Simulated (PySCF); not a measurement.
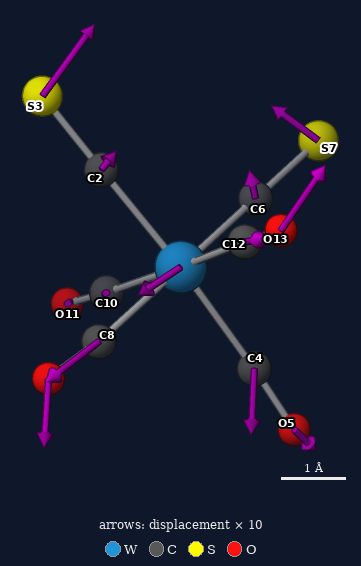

A relaxation of WC₆S₂O₄. The starting structure is drawn; purple arrows show the displacements, 10 times their true length. The two geometries are superimposed by the best rigid fit.

A ball-and-stick model, seen at a tilt.

The start comes from GFN2-xTB. Its atoms were then displaced at random by about 0.03 Å.

Computed with PBE0-D3(BJ)/def2-SVP geometry optimisation, gas phase (PySCF 2.14.0, density-fitted response routines). 

### What happened in the run?

After 8 geometry steps the energy has fallen by 18.7 kcal/mol. The largest move after the best rigid fit is that of an S atom, 0.14 Å. By element the largest moves are S 0.14 Å, O 0.14 Å, C 0.13 Å, W 0.09 Å. Among the contacts that change: C–W 1.931 → 2.078 Å, C–W 2.030 → 2.110 Å, C–W 1.962 → 2.024 Å, C–O 1.195 → 1.140 Å. Among the angles between lasting bonds that change: W–C–O 173.7° → 179.1°, C–W–C 86.2° → 90.9°, C–W–C 175.2° → 179.3°.

Cost: the PBE0-D3(BJ)/def2-SVP geometry optimisation behind this (13 atoms in its input) needed 5.9 min on one thread of Arm Neoverse V1, with a peak memory of 1.2 GiB. The host was shared with other jobs, which can slow a run.
